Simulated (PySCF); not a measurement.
# Run report: Si₂H₃OF₂, GW calculation

- system: Si₂H₃OF₂, multiplicity 2, SMILES F[Si](F)O[SiH3]
- method: G0W0 (BP86)/ma-def2-SVP, UKS (PySCF 2.14.0)

The geometry comes from this level: PBE0-D4/def2-TZVP.

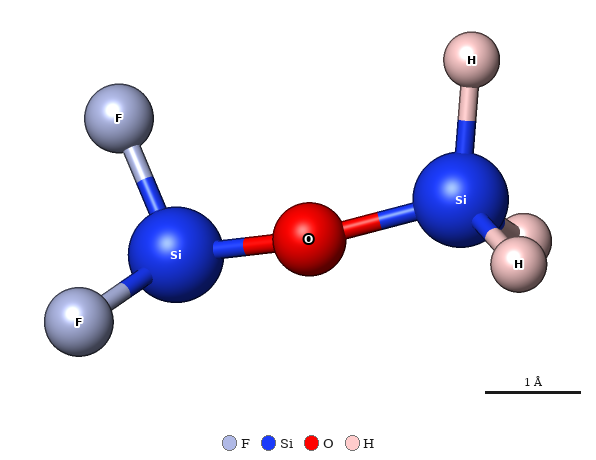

*The input geometry (ball-and-stick view, seen at a tilt).*

## The input (input.py)
```python
from pyscf import gto, dft
from pyscf.gw.ugw_ac import UGWAC

molecule = gto.Mole()
molecule.atom = '''
F      0.423677    -4.009621     2.881265
Si    -0.835070    -3.300407     0.246798
F      0.205980    -5.268367    -1.762170
O      0.053290    -0.521753    -0.597531
Si     0.074833     2.573240    -0.279490
H     -2.505777     3.463301     0.361316
H      0.897431     3.676084    -2.716103
H      1.859679     3.279809     1.760658
'''
molecule.unit = 'bohr'
molecule.verbose = 3
molecule.spin = 1
molecule.max_memory = 1860
molecule.charge = 0
molecule.basis = 'ma-def2-svp'
molecule.build()

calc0 = dft.UKS(molecule, xc='bp86')
calc0.conv_tol = 1e-10
calc0.grids.level = 4
calc0.kernel()
if not calc0.converged:
    calc0 = calc0.newton().run(calc0.mo_coeff, calc0.mo_occ)

energy = calc0.e_tot
print(f'total energy: {energy:.8f} hartree')

nocc = molecule.nelec[0]
orbs = list(range(max(0, nocc - 2), min(molecule.nao, nocc + 2)))
mygw = UGWAC(calc0)
mygw.orbs = orbs
mygw.kernel()
for s in range(2):
    print('spin', s)
    for p in orbs:
        print('%4d %12.4f %12.4f' % (p + 1, calc0.mo_energy[s][p] * 27.211386, mygw.mo_energy[s][p] * 27.211386))
```

Hardware: 1 thread of Arm Neoverse V1, 24 GiB of memory available, shared host.

Launch command:
```bash
OMP_NUM_THREADS=1 python input.py
```

## The program's output
```
WARN: HOMO -0.199542028837163 >= LUMO -0.199542028837163

converged SCF energy = -855.499434873601  <S^2> = 0.75123545  2S+1 = 2.0012351
total energy: -855.49943487 hartree

WARN: Even tempered Gaussians are generated as DF auxbasis for  F O Si H

WARN: GW QP energies may not be sorted from min to max

spin 0
  28      -8.3169     -11.1384
  29      -6.0304      -8.6668
  30      -1.0216       1.7699
  31      -0.3343       1.8107
spin 1
  28      -8.2876     -11.1008
  29      -4.0468      -1.1067
  30      -0.8997       1.9186
  31      -0.2492       1.5919
```

## Results in brief

| quantity | value |
| --- | --- |
| outcome | converged |
| total energy | −855.499435 hartree |
| basis functions | 104 |
| ⟨S²⟩ | 0.751 |
| dipole moment | 2.08 D |
| wall time | 74 s |
| peak memory | 0.73 GiB |
